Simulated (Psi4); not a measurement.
## Field calculation of NH₃

The run: field calculation of NH₃. Method and program: MP2-F12/cc-pVTZ-F12, RHF, in an applied electric field (Psi4 1.11).

The geometry comes from this level: GFN2-xTB.

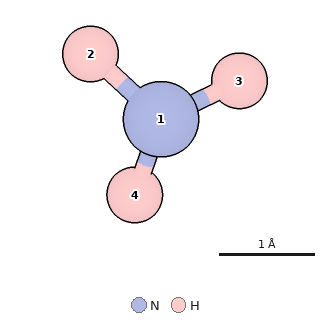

The structure as given in the input (ball-and-stick view, seen at a tilt; atoms are numbered from 1 in the order of the input).

Input file (h3n.py):
```python
import psi4

psi4.set_memory(1600000000)
psi4.set_num_threads(1)
psi4.core.set_output_file('run.log', False)

with open('h3n.xyz') as f:
    atoms = ''.join(f.readlines()[2:])
mol = psi4.geometry('0 1\n' + atoms + 'symmetry c1\nno_reorient\nno_com')

options = {'basis': 'cc-pVTZ-F12', 'reference': 'rhf', 'scf_type': 'df', 'freeze_core': True, 'perturb_h': True, 'perturb_with': 'dipole', 'perturb_dipole': [0.0, 0.001, 0.0], 'level_shift': 0.1, 'qc_module': 'ccenergy', 'maxiter': 50}
psi4.set_options(options)

result = psi4.energy('mp2-f12')
print(f'mp2-f12 energy: {result:.10f} Eh')
for k, v in sorted(psi4.core.scalar_variables().items()):
    print(f'{k:45s} {v:18.10f}')
```

File h3n.xyz:
```
4
H3N
N     -0.068160     0.242830     0.108060
H      0.491930    -0.300470     0.753380
H     -0.891960    -0.300620    -0.118350
H      0.468190     0.358250    -0.743090
```

Run on 1 thread of Intel Xeon (Sapphire Rapids), 64 GiB of memory available, shared host.

Launch command:
```bash
python h3n.py
```

Log:
```
=> Loading Basis Set <=

    Name: CC-PVTZ-F12
    Role: ORBITAL
    Keyword: BASIS

         ---------------------------------------------------------
                                   SCF
                              RHF Reference
                        1 Threads,   1525 MiB Core
         ---------------------------------------------------------

  ==> Geometry <==

    Molecular point group: c1
    Full point group: C1

    Geometry (in Angstrom), charge = 0, multiplicity = 1:

       Center              X                  Y                   Z               Mass
    ------------   -----------------  -----------------  -----------------  -----------------
         N           -0.068160000000     0.242830000000     0.108060000000    14.003074004430
         H            0.491930000000    -0.300470000000     0.753380000000     1.007825032230
         H           -0.891960000000    -0.300620000000    -0.118350000000     1.007825032230
         H            0.468190000000     0.358250000000    -0.743090000000     1.007825032230

  Running in c1 symmetry.

  Rotational constants: A =      6.94608  B =      6.94413  C =      6.25425 [cm^-1]
  Rotational constants: A = 208238.20353  B = 208179.89032  C = 187497.59387 [MHz]
  Nuclear repulsion =   11.948060144702277

  Charge       = 0
  Multiplicity = 1
  Electrons    = 10
  Nalpha       = 5
  Nbeta        = 5

  ==> Algorithm <==

  SCF Algorithm Type is DF.
  DIIS enabled.
  MOM disabled.
  Fractional occupation disabled.
  Guess Type is SAD.
  Energy threshold   = 1.00e-08
  Density threshold  = 1.00e-08
  Integral threshold = 1.00e-12

  ==> Primary Basis <==

  Basis Set: CC-PVTZ-F12
    Blend: CC-PVTZ-F12
    Number of shells: 41
    Number of basis functions: 107
    Number of Cartesian functions: 119
    Spherical Harmonics?: true
    Max angular momentum: 3

   => Loading Basis Set <=

    Name: (CC-PVTZ-F12 AUX)
    Role: RIFIT
    Keyword: DF_BASIS_F12

  ==> Integral Setup <==

  DFHelper Memory: AOs need 0.029 GiB; user supplied 1.118 GiB.
  SCF_SUBTYPE=INCORE selected. In-core MEM_DF algorithm will be used.
  Using in-core AOs.

  ==> MemDFJK: Density-Fitted J/K Matrices <==

    J tasked:                   Yes
    K tasked:                   Yes
    wK tasked:                   No
    Memory [MiB]:              1144
    Algorithm:                 Core
    Schwarz Cutoff:           1E-12
    Mask sparsity (%):       0.0000
    Fitting Condition:        1E-10

   => Auxiliary Basis Set <=

  Basis Set: (CC-PVTZ-F12 AUX)
    Blend: CC-PVQZ-RI
    Number of shells: 75
    Number of basis functions: 297
    Number of Cartesian functions: 391
    Spherical Harmonics?: true
    Max angular momentum: 5

  Perturbing V by 0.001000 mu(y).
  Minimum eigenvalue in the overlap matrix is 1.3431743493E-04.
  Reciprocal condition number of the overlap matrix is 1.6049386951E-05.
    Using symmetric orthogonalization.

  ==> Pre-Iterations <==

  SCF Guess: Superposition of Atomic Densities via on-the-fly atomic UHF (no occupation information).

   -------------------------
    Irrep   Nso     Nmo
   -------------------------
     A        107     107
   -------------------------
    Total     107     107
   -------------------------

  ==> Iterations <==

                           Total Energy        Delta E     RMS |[F,P]|

   @DF-RHF iter SAD:   -55.65878031053325   -5.56588e+01   0.00000e+00
   @DF-RHF iter   1:   -56.13034874375403   -4.71568e-01   4.27480e-03 ADIIS/DIIS
   @DF-RHF iter   2:   -56.19665804305744   -6.63093e-02   2.46676e-03 ADIIS/DIIS
   @DF-RHF iter   3:   -56.22342297454430   -2.67649e-02   2.33284e-04 ADIIS/DIIS
   @DF-RHF iter   4:   -56.22405659436229   -6.33620e-04   4.34071e-05 DIIS
   @DF-RHF iter   5:   -56.22407736381047   -2.07694e-05   8.16993e-06 DIIS
   @DF-RHF iter   6:   -56.22407859478542   -1.23097e-06   2.00344e-06 DIIS
   @DF-RHF iter   7:   -56.22407867096725   -7.61818e-08   4.60953e-07 DIIS
   @DF-RHF iter   8:   -56.22407867508218   -4.11493e-09   6.42055e-08 DIIS
   @DF-RHF iter   9:   -56.22407867516668   -8.44977e-11   1.65688e-08 DIIS
   @DF-RHF iter  10:   -56.22407867517227   -5.59197e-12   3.12126e-09 DIIS
  Energy and wave function converged.

  ==> Post-Iterations <==

    Orbital Energies [Eh]
    ---------------------

    Doubly Occupied:

       1A    -15.540043     2A     -1.140454     3A     -0.630377
       4A     -0.630324     5A     -0.427092

    Virtual:

       6A      0.072338     7A      0.099484     8A      0.100048
       9A      0.126929    10A      0.227846    11A      0.228553
      12A      0.239171    13A      0.414701    14A      0.415228
      15A      0.464639    16A      0.464664    17A      0.478133
      18A      0.532410    19A      0.533201    20A      0.563520
      21A      0.630015    22A      0.644690    23A      0.700925
      24A      0.701098    25A      0.763753    26A      0.918545
      27A      0.919349    28A      1.014180    29A      1.162586
      30A      1.162933    31A      1.265079    32A      1.265135
      33A      1.277366    34A      1.453045    35A      1.496225
      36A      1.496404    37A      1.669684    38A      1.703062
      39A      1.703204    40A      1.793731    41A      1.793836
      42A      1.839542    43A      1.861730    44A      1.871539
      45A      1.922445    46A      1.922906    47A      2.013498
      48A      2.013620    49A      2.025851    50A      2.078695
      51A      2.078966    52A      2.246521    53A      2.379990
      54A      2.380391    55A      2.434841    56A      2.470167
      57A      2.470328    58A      2.654894    59A      2.694167
      60A      2.694566    61A      2.715068    62A      3.026691
      63A      3.026937    64A      3.072640    65A      3.107875
      66A      3.193123    67A      3.265966    68A      3.266144
      69A      3.589543    70A      3.589629    71A      3.780568
      72A      3.785706    73A      3.785856    74A      4.477776
      75A      4.478009    76A      4.571538    77A      5.388937
      78A      5.406853    79A      5.406945    80A      5.539332
      81A      5.691854    82A      5.692191    83A      5.766085
      84A      6.219659    85A      6.219961    86A      6.429668
      87A      6.776872    88A      6.777322    89A      6.895020
      90A      7.162961    91A      7.163202    92A      7.499448
      93A      8.156316    94A      8.578841    95A      8.579370
      96A      9.245732    97A      9.246241    98A      9.301775
      99A     10.513949   100A     10.514036   101A     10.758020
     102A     11.476817   103A     11.477164   104A     29.645755
     105A     30.025814   106A     30.026087   107A     32.063383

    Final Occupation by Irrep:
              A
    DOCC [     5 ]
    NA   [     5 ]
    NB   [     5 ]

  @DF-RHF Final Energy:   -56.22407867517227

   => Energetics <=

    Nuclear Repulsion Energy =             11.9480601447022767
    One-Electron Energy =                 -99.6076983815726607
    Two-Electron Energy =                  31.4355595616981063
    Total Energy =                        -56.2240786751722723

Computation Completed

Properties will be evaluated at   0.000000,   0.000000,   0.000000 [a0]

Properties computed using the SCF density matrix

 Multipole Moments:

 ------------------------------------------------------------------------------------
     Multipole            Electronic (a.u.)      Nuclear  (a.u.)        Total (a.u.)
 ------------------------------------------------------------------------------------

 L = 1.  Multiply by 2.5417464519 to convert [e a0] to [Debye]
 Dipole X            :          0.9268120           -0.7728224            0.1539896
 Dipole Y            :         -3.3148068            2.7532743           -0.5615325
 Dipole Z            :         -1.4694713            1.2252228           -0.2442484
 Magnitude           :                                                    0.6314181

 ------------------------------------------------------------------------------------

	total time  =          1 seconds =       0.02 minutes

  //>>>>>>>>>>>>>>>>>>>>>>>>>>>>>>>>>>>//
  //               DFMP2               //
  //<<<<<<<<<<<<<<<<<<<<<<<<<<<<<<<<<<<//

   => Loading Basis Set <=

    Name: (CC-PVTZ-F12 AUX)
    Role: RIFIT
    Keyword: DF_BASIS_F12

	 --------------------------------------------------------
	                          DF-MP2
	      2nd-Order Density-Fitted Moller-Plesset Theory
	              RMP2 Wavefunction,   1 Threads

	 --------------------------------------------------------

   => Auxiliary Basis Set <=

  Basis Set: (CC-PVTZ-F12 AUX)
    Blend: CC-PVQZ-RI
    Number of shells: 75
    Number of basis functions: 297
    Number of Cartesian functions: 391
    Spherical Harmonics?: true
    Max angular momentum: 5

	 --------------------------------------------------------
	                 NBF =   107, NAUX =   297
	 --------------------------------------------------------
	   CLASS    FOCC     OCC    AOCC    AVIR     VIR    FVIR
	   PAIRS       1       5       4     102     102       0
	 --------------------------------------------------------

	-----------------------------------------------------------
	 ==================> DF-MP2 Energies <====================
	-----------------------------------------------------------
	 Reference Energy          =     -56.2240786751722723 [Eh]
	 Singles Energy            =      -0.0000000000000000 [Eh]
	 Same-Spin Energy          =      -0.0537965939017329 [Eh]
	 Opposite-Spin Energy      =      -0.1890210466084438 [Eh]
	 Correlation Energy        =      -0.2428176405101768 [Eh]
	 Total Energy              =     -56.4668963156824475 [Eh]
	-----------------------------------------------------------
	 ================> DF-SCS-MP2 Energies <==================
	-----------------------------------------------------------
	 SCS Same-Spin Scale       =       0.3333333333333333 [-]
	 SCS Opposite-Spin Scale   =       1.2000000000000000 [-]
	 SCS Same-Spin Energy      =      -0.0179321979672443 [Eh]
	 SCS Opposite-Spin Energy  =      -0.2268252559301326 [Eh]
	 SCS Correlation Energy    =      -0.2447574538973769 [Eh]
	 SCS Total Energy          =     -56.4688361290696506 [Eh]
	-----------------------------------------------------------

	total time  =          0 seconds =       0.00 minutes

  //>>>>>>>>>>>>>>>>>>>>>>>>>>>>>>>>>>>//
  //              MP2-F12              //
  //<<<<<<<<<<<<<<<<<<<<<<<<<<<<<<<<<<<//

 -----------------------------------------------------------
                      DF-MP2-F12/3C(FIX)
             Density-Fitted Explicitly Correlated
               2nd Order Moeller-Plesset Theory
                RMP2 Wavefunction,  1 Threads

 -----------------------------------------------------------

 Using DF INCORE algorithm

 ===> Forming the OBS and CABS <===

  Orbital Basis Set (OBS)
  Basis Set: CC-PVTZ-F12
    Blend: CC-PVTZ-F12
    Number of shells: 41
    Number of basis functions: 107
    Number of Cartesian functions: 119
    Spherical Harmonics?: true
    Max angular momentum: 3

  Complementary Auxiliary Basis Set (CABS)
    Orthogonalizing basis for space RIBS.
    0 linear dependencies will be 'removed'.
    Projecting out 'ALL' from 'RIBS' to obtain space 'CABS'
    0 linear dependencies will be 'removed'.
        Orbital space before projecting out:    (n = 1): 305
        Orbital space after projecting out:     (n = 1): 198

  Basis Set: CABS
    Blend: CC-PVTZ-F12 + CC-PVTZ-F12-OPTRI
    Number of shells: 91
    Number of basis functions: 305
    Number of Cartesian functions: 369
    Spherical Harmonics?: true
    Max angular momentum: 4

  Auxiliary Basis Set
  Basis Set: (CC-PVTZ-F12 AUX)
    Blend: CC-PVQZ-RI
    Number of shells: 75
    Number of basis functions: 297
    Number of Cartesian functions: 391
    Spherical Harmonics?: true
    Max angular momentum: 5

  Frozen Core Orbitals:   1

  ----------------------------------------
      NOCC   NOBS   NCABS    NRI   NAUX
  ----------------------------------------
         5    107     198    305    297
  ----------------------------------------

 ===> Forming the Integrals <===
 No screening will be used to compute integrals
   Fock Matrix
   One-Electron Integrals
     Forming J
     Forming K

 ===> Forming the F12 Intermediate Tensors <===
   [J_AB]^(-1)
   V Intermediate
   X Intermediate
   C Intermediate
   B Intermediate

 ===> Computing F12/3C(FIX) Energy Correction <===

  i   j  |     E_F12(Singlet)     E_F12(Triplet)            E_F12
 ----------------------------------------------------------------------
  2   2  |    -0.001232690916     0.000000000000      -0.001232690916
  2   3  |    -0.002591477853    -0.000213089366      -0.002804567219
  2   4  |    -0.002591371586    -0.000213109937      -0.002804481523
  2   5  |    -0.002099625995    -0.000310136194      -0.002409762190
  3   3  |    -0.001959834985     0.000000000000      -0.001959834985
  3   4  |    -0.001499993431    -0.000338170756      -0.001838164186
  3   5  |    -0.001416959508    -0.000409763697      -0.001826723205
  4   4  |    -0.001959687547     0.000000000000      -0.001959687547
  4   5  |    -0.001416939671    -0.000409763223      -0.001826702894
  5   5  |    -0.002242467094     0.000000000000      -0.002242467094

 ===> DF-MP2-F12/3C(FIX) Energies <===

     RHF Reference Energy:              -56.224078675172
     CABS Singles Correction:            -0.000834343690
     CABS-corrected Reference Energy:   -56.224913018862
     MP2 Correlation Energy:             -0.242817640510
     F12/3C(FIX) Correction Energy:      -0.020905081758
     MP2-F12/3C(FIX) Correlation Energy: -0.263722722268
  Total DF-MP2-F12/3C(FIX) Energy:      -56.488635741131

	total time  =         11 seconds =       0.18 minutes
```

Standard output:
```
mp2-f12 energy: -56.4886357411 Eh
CURRENT CORRELATION ENERGY                         -0.2637227223
CURRENT ENERGY                                    -56.4886357411
CURRENT REFERENCE ENERGY                          -56.2249130189
CUSTOM SCS-MP2 CORRELATION ENERGY                  -0.2447574539
CUSTOM SCS-MP2 TOTAL ENERGY                       -56.4688361291
DD SOLVATION ENERGY                                 0.0000000000
F12 CABS CORRECTION ENERGY                         -0.0008343437
HF KINETIC ENERGY                                  56.1466766206
HF POTENTIAL ENERGY                              -112.3707552958
HF TOTAL ENERGY                                   -56.2240786752
HF VIRIAL RATIO                                     2.0013785688
HF-CABS TOTAL ENERGY                              -56.2249130189
MP2 CORRELATION ENERGY                             -0.2428176405
MP2 DOUBLES ENERGY                                 -0.2428176405
MP2 OPPOSITE-SPIN CORRELATION ENERGY               -0.1890210466
MP2 SAME-SPIN CORRELATION ENERGY                   -0.0537965939
MP2 SINGLES ENERGY                                 -0.0000000000
MP2 TOTAL ENERGY                                  -56.4668963157
MP2-F12 CORRECTION ENERGY                          -0.0209050818
MP2-F12 CORRELATION ENERGY                         -0.2637227223
MP2-F12 DOUBLES ENERGY                             -0.2637227223
MP2-F12 OPPOSITE-SPIN CORRELATION ENERGY           -0.2080320952
MP2-F12 SAME-SPIN CORRELATION ENERGY               -0.0556906271
MP2-F12 SINGLES ENERGY                              0.0000000000
MP2-F12 TOTAL ENERGY                              -56.4886357411
NUCLEAR REPULSION ENERGY                           11.9480601447
ONE-ELECTRON ENERGY                               -99.6076983816
PCM POLARIZATION ENERGY                             0.0000000000
PE ENERGY                                           0.0000000000
SCF ITERATION ENERGY                              -56.2240786752
SCF ITERATIONS                                     10.0000000000
SCF TOTAL ENERGY                                  -56.2240786752
SCS-MP2 CORRELATION ENERGY                         -0.2447574539
SCS-MP2 TOTAL ENERGY                              -56.4688361291
TWO-ELECTRON ENERGY                                31.4355595617
```

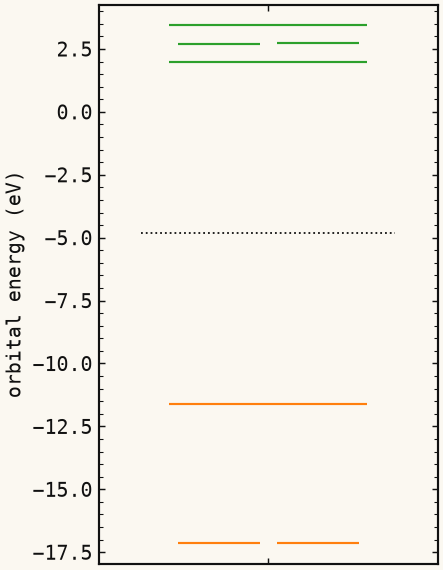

Orbital energies near the frontier (SCF reference); the dotted line parts filled from empty levels, and levels within 0.02 eV of each other stand side by side. Highest filled −11.62 eV, lowest empty 1.97 eV, 13.59 eV apart.

Key numbers:

```csv
quantity,value
outcome,converged
total energy,−56.488636 hartree
SCF energy,−56.224079 hartree
MP2 energy,−56.466896 hartree
correlation energy,−0.263723 hartree
basis functions,107
HOMO of the SCF reference,−11.62 eV
LUMO of the SCF reference,1.97 eV
wall time,12 s
peak memory,1.1 GiB
```

Notes:

Settings chosen away from the usual ones: level_shift set to 0.1; qc_module set to ccenergy.
